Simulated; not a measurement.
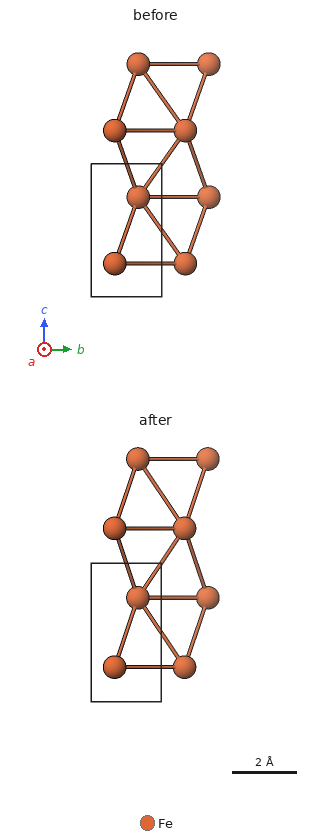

The structure of solid Fe (built on the hcp type) (coarse preliminary run) before (top) and after (bottom) a relaxation, at one scale.

Style: ball-and-stick. Shown: the cell of the calculation, repeated 1 × 2 × 2 with one cell outlined, along the a axis.

Method: DFT PBE, scalar-relativistic, plane waves, PAW. Settings: plane-wave cutoff 600 eV; k-point mesh 8 × 8 × 6; occupations gaussian; smearing width 0.05 eV; collinear spin; cell and atoms relaxed; force threshold 0.03 eV/Å; at most 60 steps.

Q: Summarise the run.

A: No atom moves by more than 0.005 Å relative to the cell. Cell: a = b 2.557 → 2.534 Å (−0.9 %), c 4.176 → 4.357 Å (+4.3 %). Volume +2.5 %. Some distances before and after: Fe–Fe 2.557 → 2.624 Å, Fe–Fe 2.557 → 2.534 Å. The space group stays P6_3/mmc (No. 194). Over 3 accepted moves (4 points after the start) the energy falls by 38.8 meV per cell of the calculation. All forces vanish by symmetry, so only the cell relaxes. Pressure: 4.75 GPa at the start and 0.02 GPa at the end. At 1 point the geometry stayed and the basis and grid were re-selected for the new cell (energy shift of 0.1 meV per cell of the calculation at most each time).

The PBE cell relaxation behind this (2 atoms in its input) took 6.4 s (wall time) on 2 threads (processor not recorded). The program was a development build.
